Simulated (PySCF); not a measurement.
**B2PLYP/STO-6G run of CSe (SMILES [C][Se])**

What is the vertical singlet–triplet gap of CSe at B2PLYP/STO-6G? Input form: a Python script.

The calculation is run with PySCF 2.14.0.

15 further runs of the same task are left out: 6 that didn't finish, 9 set aside as unsound or not needed.

## (1) The system as given

The species is CSe (2 atoms), meant as a singlet with charge 0. SMILES: `[C][Se]`. The coordinates come from a PBE0-D4/def2-TZVP relaxation.

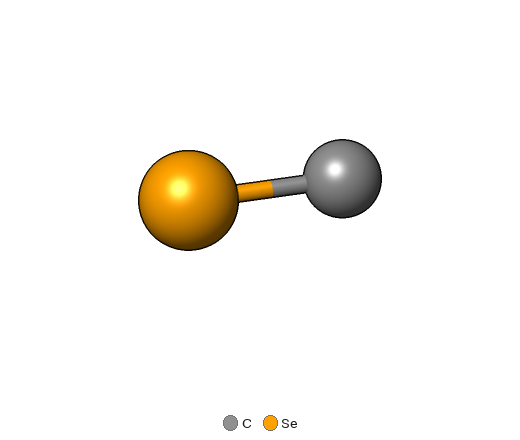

The structure, seen from a chosen angle (carbon grey, selenium orange).

## (2) A single-point energy at B2PLYP/STO-6G

File input.py:

```python
# CSe
from pyscf import gto, dft, mp

molecule = gto.M(
    atom='''
C      0.000000     0.000000    -0.008520
Se     0.000000     0.000000     1.662780
''',
    basis='sto-6g',
    verbose=3,
    max_memory=1860,
    spin=0,
)

mf = dft.RKS(molecule, xc='0.53*HF + 0.47*B88, 0.73*LYP')
mf.conv_tol = 1e-10
mf.grids.level = 5
mf.kernel()
if not mf.converged:
    mf = mf.newton().run(mf.mo_coeff, mf.mo_occ)

pt = mp.MP2(mf, frozen=10).run()
e_tot = mf.e_tot + 0.27 * pt.e_corr
print('PT2 part  %.8f' % (0.27 * pt.e_corr))
print('E(%s) = %.9f' % ('B2PLYP', e_tot))
```

The run is started by

```console
$ OMP_NUM_THREADS=1 python input.py
```

Standard output:

```text
converged SCF energy = -2426.53198170093
E(RMP2) = -2426.70012304961  E_corr = -0.168141348683256
E(SCS-RMP2) = -2426.69573556763  E_corr = -0.16375386669674
PT2 part  -0.04539816
E(B2PLYP) = -2426.577379865
```

Run time: 2.5 s. Hardware: 1 thread of Arm Neoverse V1, shared host; peak memory 0.19 GiB.

## (3) The triplet at the same level

File input.xyz:

```xyz
2

C      0.000000     0.000000    -0.008520
Se     0.000000     0.000000     1.662780
```

File input.py:

```python
from pyscf import gto, dft, mp

mol = gto.Mole()
mol.atom = 'input.xyz'
mol.verbose = 4
mol.max_memory = 1860
mol.spin = 2
mol.basis = 'sto-6g'
mol.build()

calc0 = dft.UKS(mol, xc='0.53*HF + 0.47*B88, 0.73*LYP')
calc0.grids.level = 5
calc0.conv_tol = 1e-10
calc0.kernel()
if not calc0.converged:
    calc0 = calc0.newton().run(calc0.mo_coeff, calc0.mo_occ)

pt = mp.MP2(calc0, frozen=10).run()
e_tot = calc0.e_tot + 0.27 * pt.e_corr
print('PT2 part  %.8f' % (0.27 * pt.e_corr))
print('E = %.10f Eh' % e_tot)
```

The run is started by

```console
$ OMP_NUM_THREADS=1 python input.py
```

Standard output:

```text
PySCF version 2.14.0

[INPUT] num. atoms = 2
[INPUT] num. electrons = 40
[INPUT] charge = 0
[INPUT] spin (= nelec alpha-beta = 2S) = 2
[INPUT] symmetry False subgroup None
[INPUT] Mole.unit = angstrom
[INPUT] Symbol           X                Y                Z      unit          X                Y                Z       unit  Magmom
[INPUT]  1 C      0.000000000000   0.000000000000  -0.008520000000 AA    0.000000000000   0.000000000000  -0.016100466581 Bohr   0.0
[INPUT]  2 Se     0.000000000000   0.000000000000   1.662780000000 AA    0.000000000000   0.000000000000   3.142198805404 Bohr   0.0

nuclear repulsion = 64.5917256193861
number of shells = 11
number of NR pGTOs = 138
number of NR cGTOs = 23
basis = sto-6g
ecp = {}

[... 34 lines left out ...]
[... the frontier-level lines of each cycle are left out ...]
[... 3 lines left out ...]
[... 5 lines left out ...]
[... 46 lines left out ...]
converged SCF energy = -2426.44333481282  <S^2> = 2.1753964  2S+1 = 3.1147368
[... 1 line left out ...]
******** <class 'pyscf.mp.ump2.UMP2'> ********
nocc = (np.int64(11), np.int64(9)), nmo = (13, 13)
frozen orbitals 10
E(UMP2) = -2426.52912965293  E_corr = -0.0857948401157631
E(SCS-UMP2) = -2426.52857097183  E_corr = -0.0852361590185085
E_corr(same-spin) = -0.0204434412927775
E_corr(oppo-spin) = -0.0653513988229855
PT2 part  -0.02316461
E = -2426.4664994196 Eh
```

It took 4.5 s on 1 thread of Arm Neoverse V1, shared host; peak memory 0.2 GiB.

## (4) Outcome

At B2PLYP/STO-6G, 10 core orbitals frozen:

| quantity | value |
| --- | --- |
| singlet: total energy | -2426.57738 Eh |
| singlet: dipole moment (SCF part) | 0.64 D |
| singlet: HOMO energy (SCF part's orbitals) | -7.15 eV |
| singlet: LUMO energy (SCF part's orbitals) | 2.52 eV |
| singlet: HOMO–LUMO gap (SCF part's orbitals) | 9.66 eV |
| triplet: total energy | -2426.46650 Eh |
| triplet: dipole moment (SCF part) | 0.83 D |
| triplet: HOMO energy (SCF part's orbitals) (highest over α and β) | -3.68 eV |
| triplet: LUMO energy (SCF part's orbitals) (lowest over α and β) | 0.48 eV |
| triplet: ⟨S²⟩ | 2.175 |
| vertical energy of the triplet above the singlet | 3.017 eV |

At this shape the triplet lies 3.02 eV (291 kJ/mol) above the singlet. In a minimal basis such a difference can be off by several eV, whatever the method. ⟨S²⟩ (triplet) is 2.18 where a pure triplet has 2.00: the reference is spin-contaminated.
